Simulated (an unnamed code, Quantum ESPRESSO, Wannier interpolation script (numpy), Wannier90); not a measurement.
# 1T FeI2 monolayer: Hall conductivities by two programs, part 3 of 3

The same cell of 1T FeI2 monolayer goes through two programs. Which numbers are robust?

unnamed code, and Quantum ESPRESSO with Wannier90; PBE with U = 2.25 eV on Fe, plane waves, spinors with spin–orbit coupling; Wannier interpolation.

So far. Step 7 (Sums over the zone): On the meshes from coarse to fine the spin Hall component z:xy at 300 K reads 0.016, 0.016 and 0.016 (hbar/e) e²/h. The value is small. Step 8 (Self-consistent run, Quantum ESPRESSO): The run ends ferromagnetic, in the typed pattern.

## Step 12: Sums over the zone

Level of this step: Wannier interpolation of PBE+U plane-wave DFT on spinors with spin-orbit coupling, PseudoDojo norm-conserving fully relativistic potentials; rigid bands, intrinsic parts; majority spin along the axis (Wannier interpolation script (numpy)).

The same sums are made on Wannier90's model.

A script takes Wannier90's subspace and gauge as they are, with no iterations of its own, and reads the exact spin matrices. Pairs of states closer than 0.02 eV are damped in the spin and orbital sums (the key broadening serves the optics alone). Meshes are rounded to multiples of the Wannier mesh, and the results are averaged over the point group, which imposes its zeros and equalities. The cell holds 16.1 Å along the normal, vacuum included. Logs give S/cm of that cell; tables and results give the sheet's conductance, and components with a current or field along the normal have no meaning. The axis is that of the majority spin, which the programs print as a positive magnetization.

berry.in

```
seed = w
model = wannier90
reduce_mesh = true
fermi_energy = -0.50696
temperature = 300
threads = 4
moments = 0.000 0.000 3.566  -0.000 0.000 0.109  -0.000 0.000 0.109
meshes = 48 48 1  100 100 1  148 148 1
outer_window = -14.15 16.2
frozen_window = -14.15 2.46
broadening = 0.2
plane = -0.5 -0.5 -0.0  1 0 0  0 1 0
plane_points = 61
filled_bands = 22
```

The run is started by

```bash
$ python berry.py berry.in
```

Log:

```text
Wannier interpolation of Berry-phase quantities

 bands 94, functions 28, k-points 16 (4 4 1), neighbours 8
 states in the outer window: 89 to 93; frozen: 26 to 27
 subspace: Omega_I = 31.4552 A^2 [...]; least singular value of the projections 3.92e-01; [...]; share on the trial orbitals 0.9588
 total spread 42.9867 A^2
   n      centre (A)                     spread (A^2)
   1    0.0000    0.0000    8.0650     2.8259
   2    0.0000    0.0000    8.0650     2.0858
   3    0.0000    0.0000    8.0650     0.5308
   4    0.0000    0.0000    8.0650     0.8467
   5    0.0000    0.0000    8.0650     0.5382
   6    0.0000    0.0000    8.0650     0.7218
[...]
sums are averaged over 12 operations of the point group (6 with time reversal)
 model ready after 0 s

 anomalous Hall conductivity at the Fermi level (S/cm)
   mesh            T = 0: yz          zx          xy    |  T: yz          zx          xy       seconds   points summed
   48   48    1          0.0         0.0         0.0  |         0.0         0.0         0.0       0.7      2304
  100  100    1          0.0         0.0         0.0  |         0.0         0.0         0.0       0.3      1040
  148  148    1          0.0         0.0         0.0  |         0.0         0.0         0.0       0.6      2128
 mesh 48 48 1: spin Hall z:xy x:yz y:zx       3.1      -0.1      -2.3; orbital     -27.8     -21.7     -54.8; Nernst   0.000   0.000   0.000
 mesh 100 100 1: spin Hall z:xy x:yz y:zx       3.1      -0.1      -2.3; orbital     -27.8     -21.7     -54.8; Nernst   0.000   0.000   0.000
 mesh 148 148 1: spin Hall z:xy x:yz y:zx       3.1      -0.1      -2.3; orbital     -27.8     -21.7     -54.8; Nernst   0.000   0.000   0.000
 largest part removed by the averaging on the shifted mesh 48 48 1 (noise of model and mesh): ahc 0, shc 0, ohc 0

 at the Fermi level, T = 300 K: states below 22.000, density of states 0.000 /eV a cell
[...]
plasma energies xx yy zz (eV):    0.000    0.000    0.000
 spin moment of the model (muB):    0.000    0.000    3.992
 orbital moment about the atoms (muB):   0.0000   0.0000   0.7215
 spin Hall conductivity ((hbar/e) S/cm); rows current, columns field
   x         0.0        0.0        0.0
             0.0        0.0       -0.1
             0.0        2.3        0.0
   y         0.0        0.0        0.1
             0.0        0.0        0.0
            -2.3        0.0        0.0
   z         0.0        3.1        0.0
            -3.1        0.0        0.0
             0.0        0.0        0.0
 orbital (atom-centred) Hall conductivity ((hbar/e) S/cm); rows current, columns field
   x       -11.3        0.0        0.0
             0.0       11.3      -21.7
             0.0       54.8        0.0
   y         0.0       11.3       21.7
            11.3        0.0        0.0
           -54.8        0.0        0.0
   z         0.0      -27.8        0.0
            27.8        0.0        0.0
             0.0        0.0        0.0
[...]
curvature map on 61 x 61 points: largest |Omega| x y z (A^2)        0.5        0.5        8.0

 hybrid Wannier centres of the lowest 22 bands of the model
   normal  place   least direct gap (eV)   Chern number
   b3      0.0          0.801                  0

 done after 3 s
```

It took 3.7 s on 4 threads of Intel Xeon 6975P-C (Granite Rapids), shared host; peak memory 0.14 GiB; 8.1 s of CPU time.

The model follows the run's bands within 1.9 eV of the Fermi energy to 15 meV r.m.s. and 55 meV at worst, inside the 50 and 400 meV that were set as limits.

On the meshes from coarse to fine the Hall conductance at 300 K reads 0.000, 0.000 and 0.000 e²/h. The value is small.

On the meshes from coarse to fine the spin Hall component z:xy at 300 K reads 0.013, 0.013 and 0.013 (hbar/e) e²/h. The value is small.

The flow of the hybrid Wannier centres of the lowest 22 bands gives Chern number 0.

## Step 13: The two chains compared

Potentials: norm-conserving in the unnamed code, norm-conserving in Quantum ESPRESSO (PseudoDojo in both, but not the same files for I). Cutoffs 980 and 1047.6 eV, self-consistent meshes 6×6×1 and 6×6×1, smearing 0.05 and 0.05 eV. U acts on each program's own orbitals.

| quantity | unnamed code | Quantum ESPRESSO |
| --- | --- | --- |
| Hall conductivity, xy (e²/h) | 0 | 0 |
| Nernst conductivity, xy (nA/K) | 0 | 0 |
| spin Hall conductivity ((hbar/e) e²/h) | 0.016 | 0.013 |
| miss along the path near the Fermi energy, r.m.s. (eV) | 0.01195 | 0.0153 |

The runs together. The anomalous Hall conductivity by shift of the Fermi energy, zero at the neutral filling:

| shift of the Fermi energy (eV) | unnamed code (e²/h) | Quantum ESPRESSO (e²/h) |
| --- | --- | --- |
| -1.4 | 0.949 | 0.185 |
| -1.2 | 2.59 | 2.58 |
| -1.0 | -0.132 | -0.462 |
| -0.8 | -0.641 | -0.545 |
| -0.6 | -0.0730 | -0.0670 |
| -0.4 | 0.001 | 0 |
| -0.2 | 0 | 0 |
| 0.0 | 0 | 0 |
| 0.2 | 0 | 0 |
| 0.4 | -0.016 | -0.015 |
| 0.6 | -0.165 | -0.164 |
| 0.8 | -0.133 | -0.133 |
| 1.0 | -0.001 | -0.001 |
| 1.2 | -0.00200 | -0.00200 |
| 1.4 | -0.0110 | -0.0120 |

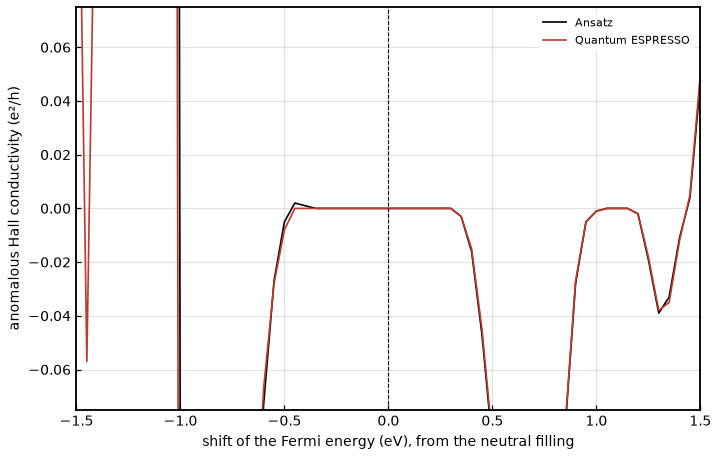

Anomalous Hall conductivity against shift of the Fermi energy.

## Step 14: Outcome

```
Hall conductivity, xy, unnamed           : 0 e²/h
Hall conductivity, xy, Quantum ESPRESSO  : 0 e²/h
spin Hall conductivity, unnamed          : 0.016 (hbar/e) e²/h
spin Hall conductivity, Quantum ESPRESSO : 0.013 (hbar/e) e²/h
index from the hybrid centres            : Chern number 0
```

In words: At the Fermi energy the Hall values are small in both programs, 0 and 0. The flow of the hybrid Wannier centres of the lowest 22 bands gives Chern number 0. At the Fermi energy the spin Hall values are small in both programs, 0.016 and 0.013. Both models are summed by one script on like meshes, so this tests the states and the Wannier functions, not the sum. The spin operators differ too: projected for the unnamed code, exact for Quantum ESPRESSO. The self-consistent runs give net moments of 3.99 and 3.99 μB a cell. In the results only the spin Hall component with the spin along the moments is given; where spin–orbit splittings are small, it also hangs on the damping of close pairs (0.02 eV here). Only the intrinsic part is computed; wherever there are carriers, scattering adds side-jump and skew parts of either sign. The typed magnetic state was kept; it was not shown to be the lowest, and a real sample may order otherwise.

[Logs and program files are shortened in this print: banners, set-up blocks, solver, clock and traceback lines can be left out without a mark of their own.]

[Logs are printed without paths, hosts, clocks, repeated set-up lines and the standing remarks that a program may print on its own settings, such as how far it seeks lower states.]

[Hosts, paths, dates, database ids (printed as entryN), source tags and the programs' standing remarks are cut or masked in the printed files.]

[Where a cell is said to come from a database of computed structures, the database is the Materials Project.]

[Lattice constants of own cells that a recipe calls measured were typed without a cited source.]

[This study's Quantum ESPRESSO runs used version 7.5.]
